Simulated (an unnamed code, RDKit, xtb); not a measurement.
# C3H2BrClN2: which of the isomers drawn lies lowest?, part 2 of 2

A sample of isomers of C3H2BrClN2 is drawn. Aim: find which of them has the lowest free energy at 298.15 K, then its properties. The sample is small against all isomers, and the most stable one of this formula need not be in it.

xtb, the unnamed code and PySCF; isolated molecules. Earlier steps stand in the parts before.

## (7) Harmonic analysis of the finalists

The lowest few in one piece go on as finalists. In this search the thermal terms come from GFN2-xTB at its own nearest minimum. The first, c884a:

The input, start.xyz:

```xyz
9
c884a
C     -0.314070    -1.250178    -0.897493
C     -0.408290     0.424247     0.407482
C     -1.300786    -0.431811    -1.405323
Br    -2.398291    -0.598094    -2.882894
Cl     0.193434    -2.744831    -1.546733
N      0.225408    -0.707732     0.219441
N     -1.345949     0.640501    -0.551117
H     -0.229828     1.127003     1.220690
H     -1.969527     1.433011    -0.638639
```

On the command line:

```bash
$ xtb start.xyz --gfn 2 --ohess tight
```

Output:

```text
* xtb version 6.7.1
   ID    Z sym.   atoms
    1    6 C      1-3
    2   35 Br     4
    3   17 Cl     5
    4    7 N      6, 7
    5    1 H      8, 9

           -------------------------------------------------
          |                Calculation Setup                |
           -------------------------------------------------

          program call               : xtb start.xyz --gfn 2 --ohess tight
          coordinate file            : start.xyz
          omp threads                :                     2

           -------------------------------------------------
          |                 G F N 2 - x T B                 |
           -------------------------------------------------

      * Hamiltonian:
        H0-scaling (s, p, d)           1.850000    2.230000    2.230000
        zeta-weighting                 0.500000
      * Dispersion:
        s8                             2.700000
        a1                             0.520000
        a2                             5.000000
        s9                             5.000000
      * Repulsion:
        kExp                           1.500000    1.000000
        rExp                           1.000000
      * Coulomb:
        alpha                          2.000000
        third order                    shell-resolved
        anisotropic                    true
        a3                             3.000000
        a5                             4.000000
        cn-shift                       1.200000
        cn-exp                         4.000000
        max-rad                        5.000000

          ...................................................
          :                      SETUP                      :
          :.................................................:
          :  # basis functions                  42          :
          :  # atomic orbitals                  40          :
          :  # shells                           18          :
          :  # electrons                        38          :
          :  max. iterations                   250          :
          :  Hamiltonian                  GFN2-xTB          :
          :  restarted?                      false          :
          :  GBSA solvation                  false          :
          :  PC potential                    false          :
          :  electronic temp.          300.0000000     K    :
          :  accuracy                    1.0000000          :
          :  -> integral cutoff          0.2500000E+02      :
          :  -> integral neglect         0.1000000E-07      :
          :  -> SCF convergence          0.1000000E-05 Eh   :
          :  -> wf. convergence          0.1000000E-03 e    :
          :  Broyden damping             0.4000000          :
          :  net charge                          0          :
          :  unpaired electrons                  0          :
          ...................................................

[... 7 lines left out ...]
   *** convergence criteria satisfied after 15 iterations ***
[... 28 lines left out ...]
         :: total energy             -21.921929592860 Eh    ::
[... 39 lines left out ...]
          :   energy convergence         0.1000000E-05 Eh   :
          :   grad. convergence          0.8000000E-03 Eh/α :
[... 26 lines left out ...]
 * total energy  :   -21.9219296 Eh     change       -0.2049418E-09 Eh
[... 16 lines left out ...]
 * total energy  :   -21.9224642 Eh     change       -0.5346120E-03 Eh
[... 16 lines left out ...]
 * total energy  :   -21.9225655 Eh     change       -0.1012939E-03 Eh
[... 16 lines left out ...]
 * total energy  :   -21.9225816 Eh     change       -0.1613670E-04 Eh
[... 16 lines left out ...]
 * total energy  :   -21.9225860 Eh     change       -0.4360590E-05 Eh
[... 16 lines left out ...]
 * total energy  :   -21.9225864 Eh     change       -0.4215673E-06 Eh
[... 4 lines left out ...]
   *** GEOMETRY OPTIMIZATION CONVERGED AFTER 6 ITERATIONS ***
[... 2 lines left out ...]
 total energy gain   :        -0.0006568 Eh       -0.4122 kcal/mol
[... 15 lines left out ...]
 final structure:
[... 35 lines left out ...]
          |                Final Singlepoint                |
[... 18 lines left out ...]
          :  -> SCF convergence          0.1000000E-05 Eh   :
          :  -> wf. convergence          0.1000000E-03 e    :
[... 10 lines left out ...]
   *** convergence criteria satisfied after 3 iterations ***
[... 28 lines left out ...]
         :: total energy             -21.922586418422 Eh    ::
[... 86 lines left out ...]
molecular dipole:
[... 74 lines left out ...]
cs  symmetry found (for desy threshold:  0.10E+00) used in thermo

          ...................................................
          :                      SETUP                      :
          :.................................................:
          :  # frequencies                          21      :
          :  # imaginary freq.                       0      :
          :  linear?                             false      :
          :  only rotor calc.                    false      :
          :  symmetry                               cs      :
          :  rotational number                       1      :
          :  scaling factor                  1.0000000      :
          :  rotor cutoff                   50.0000000 cm⁻¹ :
          :  imag. cutoff                  -20.0000000 cm⁻¹ :
          :.................................................:

    mode    ω/cm⁻¹     T·S(HO)/kcal·mol⁻¹    T·S(FR)/kcal·mol⁻¹   T·S(vib)
   ------------------------------------------------------------------------
       1    113.58    -0.95613 ( 96.38%)    -0.81340 (  3.62%)    -0.95096
       2    173.93    -0.71334 ( 99.32%)    -0.68718 (  0.68%)    -0.71316
       3    261.13    -0.49321 ( 99.87%)    -0.56683 (  0.13%)    -0.49331
       4    297.54    -0.42656 ( 99.92%)    -0.52816 (  0.08%)    -0.42664
   ------------------------------------------------------------------------

   temp. (K)  partition function   enthalpy   heat capacity  entropy
                                   cal/mol     cal/K/mol   cal/K/mol   J/K/mol
 298.15  VIB   12.5                 2198.890     15.768     12.385
         ROT  0.653E+06              888.752      2.981     29.589
         INT  0.819E+07             3087.642     18.749     41.974
         TR   0.236E+28             1481.254      4.968     41.475
         TOT                        4568.8962    23.7169    83.4485   349.1486

       T/K    H(0)-H(T)+PV         H(T)/Eh          T*S/Eh         G(T)/Eh
   ------------------------------------------------------------------------
    298.15    0.728100E-02    0.572171E-01    0.396491E-01    0.175680E-01
   ------------------------------------------------------------------------

         :::::::::::::::::::::::::::::::::::::::::::::::::::::
         ::                  THERMODYNAMIC                  ::
         :::::::::::::::::::::::::::::::::::::::::::::::::::::
         :: total free energy         -21.905018443821 Eh   ::
         ::.................................................::
         :: total energy              -21.922586418503 Eh   ::
         :: zero point energy           0.049936063905 Eh   ::
         :: G(RRHO) w/o ZPVE           -0.032368089223 Eh   ::
         :: G(RRHO) contrib.            0.017567974682 Eh   ::
         :::::::::::::::::::::::::::::::::::::::::::::::::::::

optimized geometry written to: xtbopt.xyz

           -------------------------------------------------
          | TOTAL ENERGY              -21.922586418503 Eh   |
          | TOTAL ENTHALPY            -21.865369355021 Eh   |
          | TOTAL FREE ENERGY         -21.905018443821 Eh   |
          | GRADIENT NORM               0.000278860661 Eh/α |
          | HOMO-LUMO GAP               4.130133467619 eV   |
           -------------------------------------------------

------------------------------------------------------------------------
------------------------------------------------------------------------
 total:
```

Hardware: 2 threads of Intel Xeon at 2.70GHz, shared host.

## (8) Thermal terms of the finalists

As xtb prints them, at 298.15 K, with its own treatment of low modes:

```tsv
label	SMILES	spin	lowest mode (cm⁻¹)	zero-point (kcal/mol)	G − E (kcal/mol)
c884a	Clc1nc[nH]c1Br	singlet	114	31.3	11.0
c112a	Clc1ncc(Br)[nH]1	singlet	138	31.3	11.0
c788a	Clc1cc(Br)[nH]n1	singlet	129	31.3	11.0
c246a	Clc1n[nH]cc1Br	singlet	112	31.3	11.0
```

## (9) The final energy

Each finalist gets a single point at CCSD(T)/def2-SVP + MP2/def2-TZVPP - MP2/def2-SVP.

c884a, CCSD(T)/def2-SVP:

The input, input.yaml:

```yaml
basis:
  gaussian:
    orbitals: def2-SVP
crystal:
  periodic: [false, false, false]
  atoms:
    - symbol: C
      position_ang: [-0.314070, -1.250178, -0.897493]
    - symbol: C
      position_ang: [-0.408290, 0.424247, 0.407482]
    - symbol: C
      position_ang: [-1.300786, -0.431811, -1.405323]
    - symbol: Br
      position_ang: [-2.398291, -0.598094, -2.882894]
    - symbol: Cl
      position_ang: [0.193434, -2.744831, -1.546733]
    - symbol: N
      position_ang: [0.225408, -0.707732, 0.219441]
    - symbol: N
      position_ang: [-1.345949, 0.640501, -0.551117]
    - symbol: H
      position_ang: [-0.229828, 1.127003, 1.220690]
    - symbol: H
      position_ang: [-1.969527, 1.433011, -0.638639]
correlation:
  method: ccsd_t
  frozen_orbitals: {Cl: 5, Br: 9, C: 1, "N": 1, H: 0}
magnetization:
  spin_polarized: false
  initial_magnetization: 0
```

On the command line:

```bash
$ dft run input.yaml --threads 2 --pin off --max-ram 4350MiB --events-out events.jsonl --progress --plain --runs-dir runs
```

Output:

```text
Warning: RAYON_NUM_THREADS=2 ignored (pool sized by the plan → 2); use --threads N
Functional definition: HF
  name "HF"
  exchange = exact_x
  correlation = 0
1294 factors; integrals over basis functions are off by at most 1.2e-3 eV
mean field evaluation 1: about -88567.8928 eV, gradient 3.2e1 eV
mean field evaluation 2: about -88568.0685 eV, gradient 3.1e1 eV
mean field evaluation 4: about -88570.8853 eV, gradient 5.0e0 eV
mean field evaluation 8: about -88570.9710 eV, gradient 4.0e-1 eV
mean field evaluation 16: about -88570.7021 eV, gradient 4.9e0 eV
mean field -88570.97210803 eV, -3254.9231894090 hartree, gradient 7.0e-6 eV, S^2 0.000000; 0 other end points of the search recorded, 0 dependent functions left out
19 core orbitals not correlated: weight in the atoms' cores, before any rotation towards them, 1.000 or more for the frozen orbitals, at most 0.000 for the correlated occupied ones
reference -88570.97210803 eV, -3254.9231894090 hartree; 24, 24 occupied and 87, 87 virtual orbitals, 1294 factors
second order -29.35237117 eV of doubles, -0.00000000 eV of singles
cycle   1  -29.02377266 eV  change    3.3e-1 eV  update   1.3e-1
cycle   2  -29.77742270 eV  change   -7.5e-1 eV  update   3.7e-2
cycle   3  -29.93317939 eV  change   -1.6e-1 eV  update   1.7e-2
cycle   4  -29.92279807 eV  change    1.0e-2 eV  update   4.2e-3
cycle   5  -29.92385888 eV  change   -1.1e-3 eV  update   2.3e-3
cycle   6  -29.92514719 eV  change   -1.3e-3 eV  update   7.6e-4
cycle   7  -29.92444515 eV  change    7.0e-4 eV  update   3.6e-4
cycle   8  -29.92430010 eV  change    1.5e-4 eV  update   1.3e-4
cycle   9  -29.92435089 eV  change   -5.1e-5 eV  update   3.9e-5
perturbative correction -1.12328560 eV, -0.0412799844 hartree
Total energy: -88602.01974452 eV, -3256.0641690050 hartree
```

Wall time 27 s (2 threads of Intel Xeon at 2.70GHz, shared host); peak memory 0.86 GiB.

## (10) c884a at MP2/def2-TZVPP

The input, input.yaml:

```yaml
crystal:
  periodic: [false, false, false]
  atoms:
    - {symbol: C, position_ang: [-0.314070, -1.250178, -0.897493]}
    - {symbol: C, position_ang: [-0.408290, 0.424247, 0.407482]}
    - {symbol: C, position_ang: [-1.300786, -0.431811, -1.405323]}
    - {symbol: Br, position_ang: [-2.398291, -0.598094, -2.882894]}
    - {symbol: Cl, position_ang: [0.193434, -2.744831, -1.546733]}
    - {symbol: N, position_ang: [0.225408, -0.707732, 0.219441]}
    - {symbol: "N", position_ang: [-1.345949, 0.640501, -0.551117]}
    - {symbol: H, position_ang: [-0.229828, 1.127003, 1.220690]}
    - {symbol: H, position_ang: [-1.969527, 1.433011, -0.638639]}
basis:
  gaussian:
    orbitals: def2-TZVPP
magnetization:
  spin_polarized: false
correlation:
  method: mp2
  frozen_orbitals: {Cl: 5, Br: 9, C: 1, "N": 1, H: 0}
```

On the command line:

```bash
$ dft run input.yaml --threads 2 --pin off --max-ram 4350MiB --events-out events.jsonl --progress --plain --runs-dir runs
```

Output:

```text
Warning: RAYON_NUM_THREADS=2 ignored (pool sized by the plan → 2); use --threads N
[... 4 set-up lines as earlier in the session ...]
1727 factors; integrals over basis functions are off by at most 8.5e-4 eV
mean field evaluation 1: about -88586.8446 eV, gradient 3.6e1 eV
mean field evaluation 2: about -88587.3195 eV, gradient 3.6e1 eV
mean field evaluation 4: about -88590.7078 eV, gradient 5.5e0 eV
mean field evaluation 8: about -88590.8113 eV, gradient 5.0e-1 eV
mean field evaluation 16: about -88590.8129 eV, gradient 1.4e-6 eV
mean field -88590.81288421 eV, -3255.6523244848 hartree, gradient 1.4e-6 eV, S^2 0.000000; 0 other end points of the search recorded, 0 dependent functions left out
19 core orbitals not correlated: weight in the atoms' cores, before any rotation towards them, 1.000 or more for the frozen orbitals, at most 0.000 for the correlated occupied ones
reference -88590.81288421 eV, -3255.6523244848 hartree; 24, 24 occupied and 230, 230 virtual orbitals, 1727 factors
second order -36.32083067 eV of doubles, -0.00000000 eV of singles
Total energy: -88627.13371487 eV, -3256.9870903927 hartree
```

Run time: 13 s. Hardware: 2 threads of Intel Xeon at 2.70GHz, shared host; peak memory 0.85 GiB.

## (11) c112a at CCSD(T)/def2-SVP

The input, input.yaml:

```yaml
crystal:
  periodic: [false, false, false]
  atoms:
    - {symbol: C, position_ang: [0.353348, -0.556187, -0.630920]}
    - {symbol: C, position_ang: [-1.396289, -0.038515, 0.460795]}
    - {symbol: C, position_ang: [-1.753520, -0.031787, -0.864987]}
    - {symbol: Br, position_ang: [-3.359503, 0.324723, -1.719984]}
    - {symbol: Cl, position_ang: [1.936344, -0.991107, -1.095176]}
    - {symbol: "N", position_ang: [-0.073831, -0.369323, 0.581842]}
    - {symbol: "N", position_ang: [-0.618353, -0.367036, -1.563539]}
    - {symbol: H, position_ang: [-2.025251, 0.177520, 1.321768]}
    - {symbol: H, position_ang: [-0.528007, -0.454311, -2.567707]}
basis:
  gaussian: {orbitals: def2-SVP}
correlation: {method: ccsd_t, frozen_orbitals: {Cl: 5, Br: 9, C: 1, "N": 1, H: 0}}
```

On the command line:

```bash
$ dft run input.yaml --threads 2 --pin off --max-ram 4350MiB --events-out events.jsonl --progress --plain --runs-dir runs
```

Output:

```text
Warning: RAYON_NUM_THREADS=2 ignored (pool sized by the plan → 2); use --threads N
[... 4 set-up lines as earlier in the session ...]
1294 factors; integrals over basis functions are off by at most 1.4e-3 eV
mean field evaluation 1: about -88567.0896 eV, gradient 3.7e1 eV
mean field evaluation 2: about -88567.2564 eV, gradient 3.7e1 eV
mean field evaluation 4: about -88570.9056 eV, gradient 4.7e0 eV
mean field evaluation 8: about -88571.0003 eV, gradient 4.8e-1 eV
mean field evaluation 16: about -88570.7304 eV, gradient 4.7e0 eV
mean field -88571.00185590 eV, -3254.9242826229 hartree, gradient 7.3e-6 eV, S^2 0.000000; 0 other end points of the search recorded, 0 dependent functions left out
19 core orbitals not correlated: weight in the atoms' cores, before any rotation towards them, 1.000 or more for the frozen orbitals, at most 0.000 for the correlated occupied ones
reference -88571.00185590 eV, -3254.9242826229 hartree; 24, 24 occupied and 87, 87 virtual orbitals, 1294 factors
second order -29.31097906 eV of doubles, -0.00000000 eV of singles
cycle   1  -29.00600778 eV  change    3.0e-1 eV  update   1.3e-1
cycle   2  -29.75157964 eV  change   -7.5e-1 eV  update   3.7e-2
cycle   3  -29.90686803 eV  change   -1.6e-1 eV  update   1.7e-2
cycle   4  -29.89737129 eV  change    9.5e-3 eV  update   4.1e-3
cycle   5  -29.89819192 eV  change   -8.2e-4 eV  update   2.2e-3
cycle   6  -29.89955157 eV  change   -1.4e-3 eV  update   7.1e-4
cycle   7  -29.89897615 eV  change    5.8e-4 eV  update   3.3e-4
cycle   8  -29.89885473 eV  change    1.2e-4 eV  update   1.3e-4
cycle   9  -29.89889490 eV  change   -4.0e-5 eV  update   3.7e-5
perturbative correction -1.11891286 eV, -0.0411192890 hartree
Total energy: -88602.01966366 eV, -3256.0641660335 hartree
```

It took 29 s on 2 threads of Intel Xeon at 2.70GHz, shared host; peak memory 0.86 GiB.

## (12) Putting it together

Energies in kcal/mol from c884a; G adds the thermal terms to the CCSD(T)/def2-SVP + MP2/def2-TZVPP - MP2/def2-SVP energy. The columns left of the relaxed level are at the tight-binding geometries.

```tsv
label	SMILES	spin	GFN2-xTB	HF/STO-3G	r2SCAN-D4/def2-SVP	PBE0-D3(BJ)/def2-SVP	HF/def2-SVP	MP2/def2-SVP	CCSD(T)/def2-SVP + MP2/def2-TZVPP - MP2/def2-SVP	G	share at equilibrium	T1
c884a	Clc1nc[nH]c1Br	singlet	0.0	0.0	0.0	0.0	0.0	0.0	0.0	0.0	56.9 %	0.010
c112a	Clc1ncc(Br)[nH]1	singlet	-1.4	0.7	-0.1	0.0	-0.7	0.3	0.2	0.2	43.1 %	0.010
c788a	Clc1cc(Br)[nH]n1	singlet	11.1	7.1	10.6	10.8	13.4	11.0	10.5	10.5	< 0.1 %	0.010
c246a	Clc1n[nH]cc1Br	singlet	11.9	8.2	11.2	11.1	13.7	11.2	11.0	11.1	< 0.1 %	0.010
```

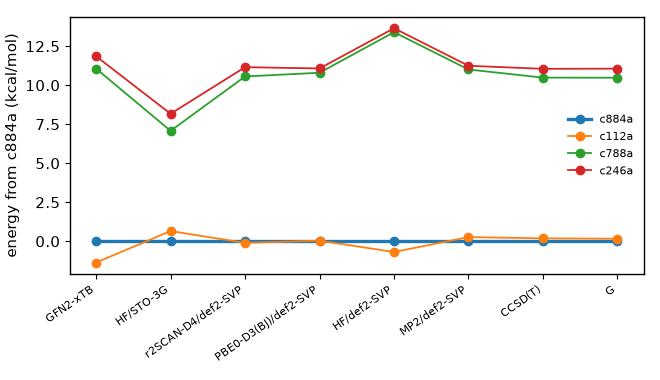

The finalists at each level, measured from c884a.

Lowest found: c884a, `Clc1nc[nH]c1Br`, a singlet. Bond lengths: C1–C3 1.379 Å, C3–Br4 1.848 Å, C1–Cl5 1.707 Å, C1–N6 1.354 Å, C2–N6 1.311 Å, C2–N7 1.358 Å, C3–N7 1.372 Å, C2–H8 1.090 Å, N7–H9 1.012 Å. Some angles: C1–C3–Br4 131.8°, C1–C3–N7 105.0°, Br4–C3–N7 123.3°, C3–C1–Cl5 126.3°, C3–C1–N6 110.6°, Cl5–C1–N6 123.1°, C1–N6–C2 105.8°, N6–C2–N7 111.7°, C2–N7–C3 107.0°, N6–C2–H8 125.8°.

```xyz
9

C    -0.3141   -1.2502   -0.8975
C    -0.4083    0.4242    0.4075
C    -1.3008   -0.4318   -1.4053
Br   -2.3983   -0.5981   -2.8829
Cl    0.1934   -2.7448   -1.5467
N     0.2254   -0.7077    0.2194
N    -1.3459    0.6405   -0.5511
H    -0.2298    1.1270    1.2207
H    -1.9695    1.4330   -0.6386
```

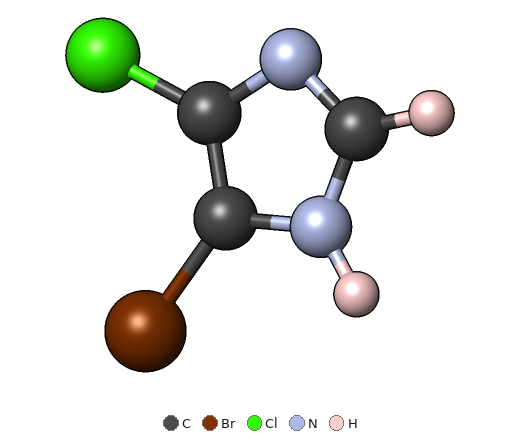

The lowest structure found, seen from a chosen angle (carbon dark grey, bromine brown, chlorine green, nitrogen light blue, hydrogen pink).

## (13) Results

This closing draws on all 2 parts.

| quantity | value |
| --- | --- |
| lowest structure found | Clc1nc[nH]c1Br, singlet |
| next finalist | Clc1ncc(Br)[nH]1, singlet, 0.2 kcal/mol higher in G |
| share at equilibrium, among the finalists | 56.9 % |
| funnel | 4 starts, 4 minima at GFN2-xTB, 7 screening runs, 4 relaxed, 4 ranked |

**Reading.** The lowest structure found is `Clc1nc[nH]c1Br`. Its margin of 0.2 kcal/mol is inside the likely error of CCSD(T)/def2-SVP + MP2/def2-TZVPP - MP2/def2-SVP with harmonic terms (about 1.5 kcal/mol), so the order of the first two is not settled. HF/STO-3G, PBE0-D3(BJ)/def2-SVP and MP2/def2-SVP already put its bonding pattern lowest among the structures in one piece; GFN2-xTB, r2SCAN-D4/def2-SVP and HF/def2-SVP favour the singlet Clc1ncc(Br)[nH]1. Lowest found is not proven lowest: the search is finite, and each finalist counts with one conformer. Patterns outside the rules of the enumeration were met only by chance. The lowest isomer need not be the one that is made and kept in a bottle, which depends on barriers.
